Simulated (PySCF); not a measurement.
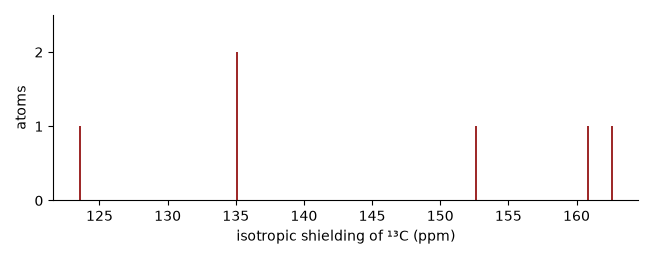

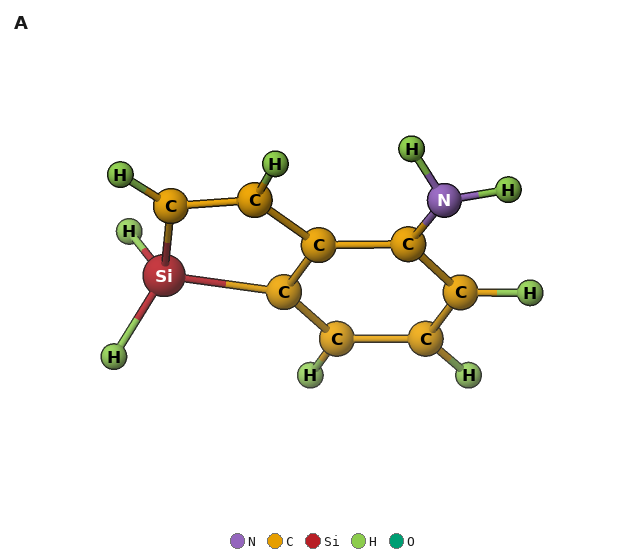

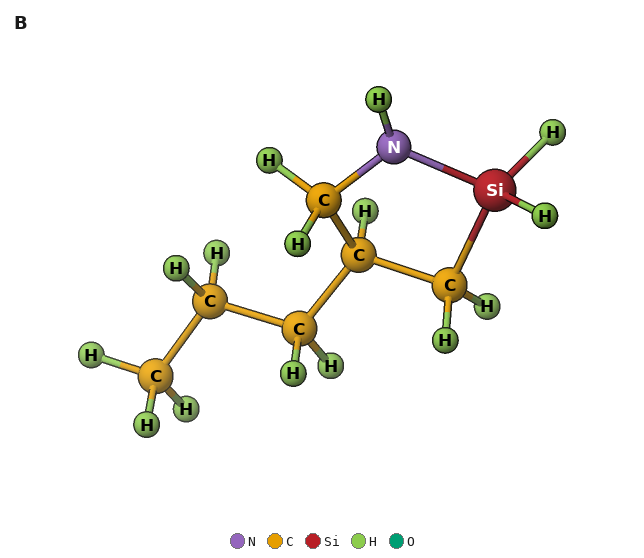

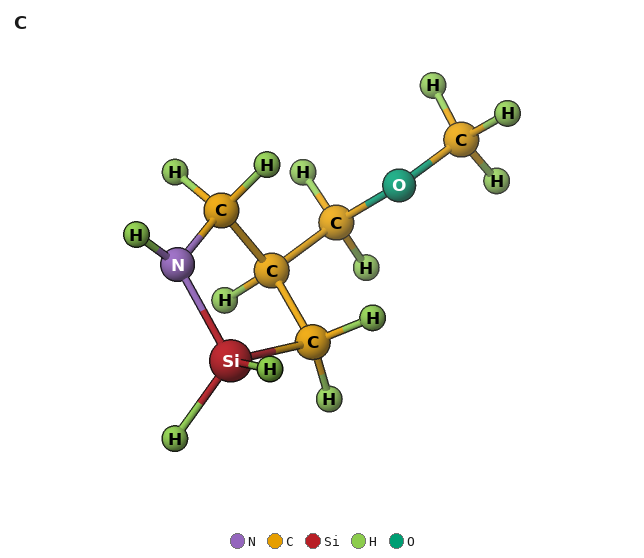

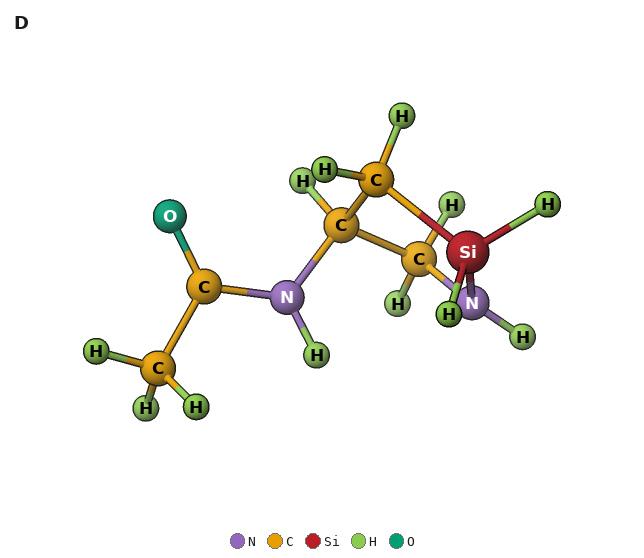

The sticks are computed shieldings of one of the molecules, for one fixed geometry (PBE0-D3(BJ)/def2-SVP) with near-equal lines merged to their mean. Low shielding means a high chemical shift. Method: GIAO PBE/pcSseg-1 NMR shielding, non-relativistic, gas phase (PySCF 2.14.0).

Question: Which molecule gives this pattern?

Answer: B, `CCC[C@H]1CN[SiH2]C1`. Its 6 C atoms give lines at 123.6, 135.1 (2 atoms), 152.7, 160.8, 162.6 ppm.

Cost: 4 timed runs behind this (PBE/pcSseg-1 NMR shielding; inputs of 19 to 23 atoms) took 2.2 to 3.1 min of wall time each, on one thread of AMD EPYC or Intel Xeon at 2.5 GHz. The hosts were shared with other jobs.
